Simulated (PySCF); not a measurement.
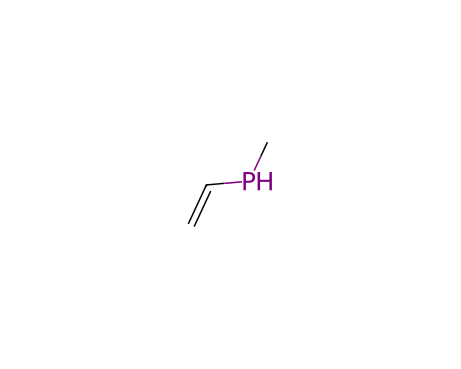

The drawing above gives the connectivity. The geometry was computed by an optimisation with PBE0-D3(BJ)/def2-TZVP. No frequency run is at hand to confirm it as a minimum.

What does the molecule look like in three dimensions?

The molecule is C₃H₇P. SMILES: `C=CPC`. It has no ring. Among its groups: alkene. The point group is C1. Coordination: 2 C trigonal planar; 1 P trigonal pyramidal; 1 C tetrahedral.

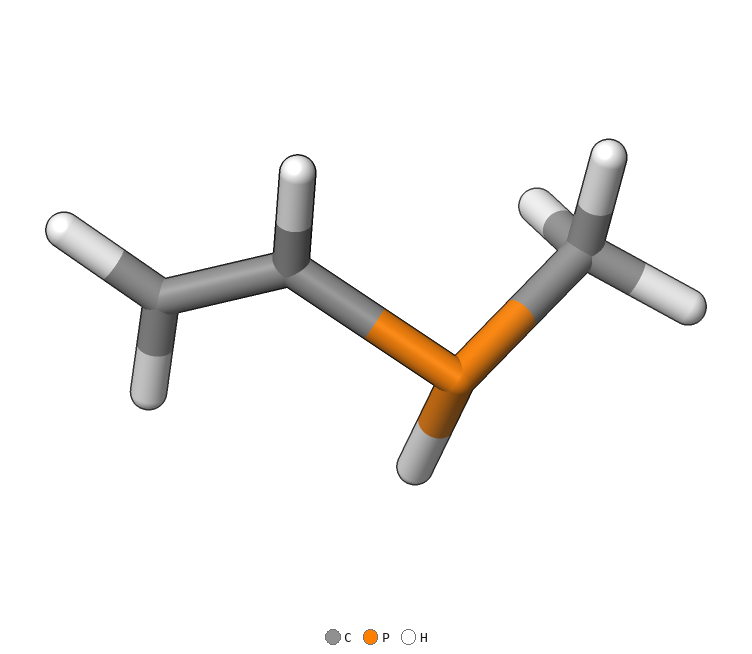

Cost: the PBE0-D3(BJ)/def2-TZVP geometry optimisation behind this (11 atoms in its input) took 1.7 min (wall time) on one thread of Arm Neoverse N1, with a peak memory of 0.67 GiB. The host was shared with other jobs, which can slow a run.
